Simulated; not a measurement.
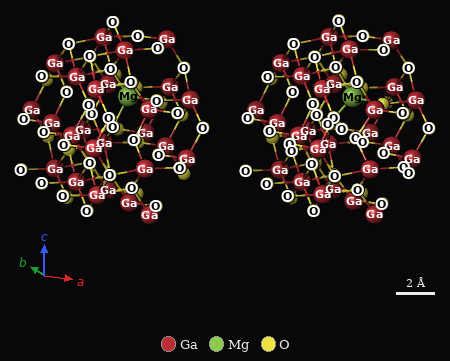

Two geometries of a defect cell of composition Ga$_{46}$MgO$_{72}$ (cell charge −1), drawn at one scale. One is the start of a relaxation, the other its converged end. Style: ball-and-stick. Shown: the atoms within 5.8 Å of the atom that moves most (axes of the cell of the calculation (origin shifted)), slightly off an axis.

Method: DFT, PBEsol, PAW, plane waves. Settings: plane-wave cutoff 420 eV; k-point mesh 1 × 1 × 1; mesh shifted by (0.25, 0.25, 0.25); collinear spin; atoms relaxed in a fixed cell; force threshold 0.03 eV/Å; at most 80 steps.

### Which of the two is the end point?

The right one is the relaxed one. Over 6 accepted moves (7 points after the start) the energy falls by 2.180 eV per cell of the calculation. The largest force component goes from 1.9 to 0.016 eV/Å. The line search rejected the trial step at point 5 of the run. The atom that moves furthest is an O atom (0.53 Å along [−1 1 0]). Largest moves by element: O 0.53 Å, Ga 0.11 Å, Mg 0.06 Å. The cell doesn't change. Near-neighbour distances that change, for instance: Ga–O 2.094 → 1.933 Å, Ga–O 2.071 → 1.937 Å, Mg–O 1.835 → 1.956 Å, Mg–O 1.815 → 1.933 Å. Among the angles between lasting bonds that change: O–Ga–O 80.9° → 94.7°, O–Ga–O 81.2° → 92.6°, O–Ga–O 117.4° → 128.4°. Cost: 29 s on 1 × NVIDIA H100 80GB HBM3 with 4 threads of AMD EPYC 7R13 Processor, peak memory 1.8 GiB.

Limits of the set-up: the cell is charged, on a uniform background, and energies carry no finite-size correction.
